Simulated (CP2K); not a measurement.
# C2H6Ge2 (SMILES C#[C][GeH2][GeH3]) at PM3

Aim: the vertical ionisation energy of C2H6Ge2 at PM3, from 2 runs. 

The results are computed with CP2K 2026.2.

3 further runs of the same task are left out: 2 that didn't finish, 1 set aside as unsound or not needed.

### 1 The structure to begin with

The species is C2H6Ge2 (10 atoms), meant as a singlet with charge 0. SMILES: `C#[C][GeH2][GeH3]`. The shape comes from GFN2-xTB, which is rough for such elements, and wasn't checked as a minimum.

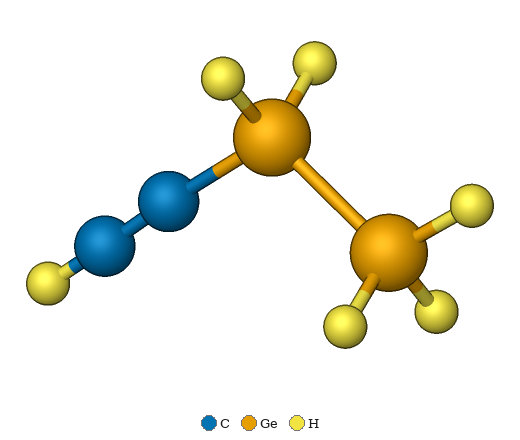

The structure, seen from a chosen angle (carbon blue, germanium amber, hydrogen yellow).

### 2 The energy at PM3

molecule.inp

```
&GLOBAL
  PROJECT molecule
  RUN_TYPE ENERGY
  PRINT_LEVEL MEDIUM
&END GLOBAL

&FORCE_EVAL
  METHOD QUICKSTEP
  &DFT
    &QS
      METHOD PM3
      EPS_DEFAULT 1.0E-10
      &SE
        &COULOMB
          CUTOFF [angstrom] 50
          RC_RANGE [angstrom] 0
        &END COULOMB
        &EXCHANGE
          CUTOFF [angstrom] 50
          RC_RANGE [angstrom] 0
        &END EXCHANGE
      &END SE
    &END QS
    &POISSON
      PERIODIC NONE
      POISSON_SOLVER ANALYTIC
    &END POISSON
    &SCF
      SCF_GUESS ATOMIC
      EPS_SCF 1.0E-07
      MAX_SCF 100
      &DIAGONALIZATION
        ALGORITHM STANDARD
      &END DIAGONALIZATION
      &MIXING
        METHOD DIRECT_P_MIXING
        ALPHA 0.4
      &END MIXING
    &END SCF
    &PRINT
      &MOMENTS
        PERIODIC F
        REFERENCE COM
        MAX_MOMENT 1
      &END MOMENTS
      &MO ON
        ENERGIES T
        OCCUPATION_NUMBERS T
        NDIGITS 6
        &EACH
          QS_SCF 0
        &END EACH
        ADD_LAST NUMERIC
      &END MO
      &HIRSHFELD OFF
      &END HIRSHFELD
    &END PRINT
  &END DFT
  &SUBSYS
    &CELL
      ABC 12.4 12.3 13.1
      PERIODIC NONE
    &END CELL
    &COORD
      UNIT bohr
      C     -2.8900338     2.1207640    -3.9058371
      C     -1.1203052     1.7426676    -2.5287937
      Ge     1.5597610     1.0342093    -0.2498218
      Ge     0.4278718    -2.2177637     2.6288736
      H     -4.4124727     2.4849332    -5.1357087
      H      2.1687253     3.5092214     1.0203576
      H      3.8249002     0.4071982    -1.8593015
      H     -0.2010291    -4.6638441     1.3515132
      H     -1.8396673    -1.5778457     4.2009746
      H      2.4822498    -2.8395025     4.4777438
    &END COORD
    &TOPOLOGY
      &CENTER_COORDINATES
      &END CENTER_COORDINATES
    &END TOPOLOGY
  &END SUBSYS
&END FORCE_EVAL
```

Launch:

```
$ OMP_NUM_THREADS=1 cp2k.psmp molecule.inp > molecule.out
```

Standard output:

```text
CP2K| version string:                                       CP2K version 2026.2
[...]
 GLOBAL| Method name                                                        CP2K
[...]
 GLOBAL| Run type                                                         ENERGY
[...]
                             - Atoms:                                         10
[...]
                             - Spherical basis functions:                     22
[...]
 Number of electrons:                                                         22
[...]
     1 P_Mix/Diag. 0.40E+00    0.0     0.93185473       -13.3478795250 -1.33E+01
[...]
    18 DIIS/Diag.  0.73E-07    0.0     0.00000009       -18.4184478036 -2.24E-13
  *** SCF run converged in    18 steps ***
  Core-core repulsion energy [eV]:                            951.17423607964633
  Core Hamiltonian energy [eV]:                              -740.49315023245595
  Two-electron integral energy [eV]:                        -1423.74507814325830
  Electronic energy [eV]:                                   -1452.36568930408498
  Total energy [eV]:                                         -501.19145322443870
  Atomic reference energy [eV]:                               505.07025589696735
  Heat of formation [kcal/mol]:                                89.44732164723918
[...]
 SE_DIPOLE| Moment [Debye]         -0.38734075       0.36599485      -0.63039646
 SE_DIPOLE| Derivative [a.u.]       0.00000000       0.00000000       0.00000000
 ENERGY| Total FORCE_EVAL ( QS ) energy [hartree]            -18.418447803553434
[...]
```

Wall time 0.4 s (1 thread of Arm Neoverse N1, shared host); peak memory 0.14 GiB.

### 3 The doublet cation at the same level

molecule.inp

```
&GLOBAL
    PROJECT_NAME molecule
    RUN_TYPE ENERGY
    PRINT_LEVEL MEDIUM
&END GLOBAL

&FORCE_EVAL
    METHOD QUICKSTEP
    &DFT
        CHARGE 1
        MULTIPLICITY 2
        SPIN_POLARIZED T
        ! Quickstep
        &QS
            METHOD PM3
            EPS_DEFAULT 1.0E-10
            &SE
                &COULOMB
                    CUTOFF [angstrom] 50
                    RC_RANGE [angstrom] 0
                &END COULOMB
                &EXCHANGE
                    CUTOFF [angstrom] 50
                    RC_RANGE [angstrom] 0
                &END EXCHANGE
            &END SE
        &END QS
        ! cluster boundary conditions
        &POISSON
            PERIODIC NONE
            POISSON_SOLVER ANALYTIC
        &END POISSON
        &SCF
            SCF_GUESS ATOMIC
            EPS_SCF 1.0E-07
            MAX_SCF 30
            &OT ON
                MINIMIZER DIIS
                PRECONDITIONER FULL_ALL
            &END OT
            &OUTER_SCF
                EPS_SCF 1.0E-07
                MAX_SCF 5
            &END OUTER_SCF
        &END SCF
        &PRINT
            &MOMENTS
                PERIODIC F
                REFERENCE COM
                MAX_MOMENT 1
            &END MOMENTS
            &MO_CUBES
                NLUMO 5
                NHOMO -1
                WRITE_CUBE F
            &END MO_CUBES
            &HIRSHFELD OFF
            &END HIRSHFELD
        &END PRINT
    &END DFT
    &SUBSYS
        &CELL
            ABC [angstrom] 12.4 12.3 13.1
            PERIODIC NONE
        &END CELL
        &COORD
            UNIT bohr
            C     -2.8900338     2.1207640    -3.9058371
            C     -1.1203052     1.7426676    -2.5287937
            Ge     1.5597610     1.0342093    -0.2498218
            Ge     0.4278718    -2.2177637     2.6288736
            H     -4.4124727     2.4849332    -5.1357087
            H      2.1687253     3.5092214     1.0203576
            H      3.8249002     0.4071982    -1.8593015
            H     -0.2010291    -4.6638441     1.3515132
            H     -1.8396673    -1.5778457     4.2009746
            H      2.4822498    -2.8395025     4.4777438
        &END COORD
        &TOPOLOGY
            &CENTER_COORDINATES
            &END CENTER_COORDINATES
        &END TOPOLOGY
    &END SUBSYS
&END FORCE_EVAL
```

Launch:

```
$ OMP_NUM_THREADS=1 cp2k.psmp molecule.inp > molecule.out
```

Standard output:

```text
CP2K| version string:                                       CP2K version 2026.2
[...]
 GLOBAL| Method name                                                        CP2K
[...]
 GLOBAL| Run type                                                         ENERGY
[...]
                             - Atoms:                                         10
[...]
                             - Spherical basis functions:                     22
[...]
 Number of electrons:                                                         11
[...]
     1 OT DIIS     0.15E+00    0.0     0.16328434       -14.2827820218 -1.43E+01
[...]
    29 OT DIIS     0.15E+00    0.0     0.00000009       -18.0433413852 -6.18E-12
  *** SCF run converged in    29 steps ***
  Core-core repulsion energy [eV]:                            951.17423607964633
  Core Hamiltonian energy [eV]:                              -709.57132948610661
  Two-electron integral energy [eV]:                        -1465.17439015974151
  Electronic energy [eV]:                                   -1442.15852456597736
  Total energy [eV]:                                         -490.98428848633108
  Atomic reference energy [eV]:                               505.07025589696735
  Heat of formation [kcal/mol]:                               324.83015096777962
[...]
 SE_DIPOLE| Moment [Debye]          2.46231893      -1.81372205       3.31089968
 SE_DIPOLE| Derivative [a.u.]       0.00000000       0.00000000       0.00000000
 *** WARNING in qs_scf_post_se.F:140 :: Printing of MO cube files not ***
 *** implemented for Semi-Empirical method.                           ***
 ENERGY| Total FORCE_EVAL ( QS ) energy [hartree]            -18.043341385154640
[...]
```

It took 1.6 s on 1 thread of Arm Neoverse N1, shared host; peak memory 0.14 GiB.

### 4 Results

Level: PM3.

| quantity | value |
| --- | --- |
| singlet C2H6Ge2: total energy | -18.41845 Eh |
| singlet C2H6Ge2: dipole moment | 0.83 D |
| singlet C2H6Ge2: HOMO energy | -10.41 eV |
| singlet C2H6Ge2: heat of formation | 89.4 kcal/mol |
| doublet cation: total energy | -18.04334 Eh |
| doublet cation: heat of formation | 324.8 kcal/mol |
| vertical ionisation energy (to the doublet cation) | 10.207 eV |

In words: The vertical ionisation energy comes to 10.21 eV (985 kJ/mol).
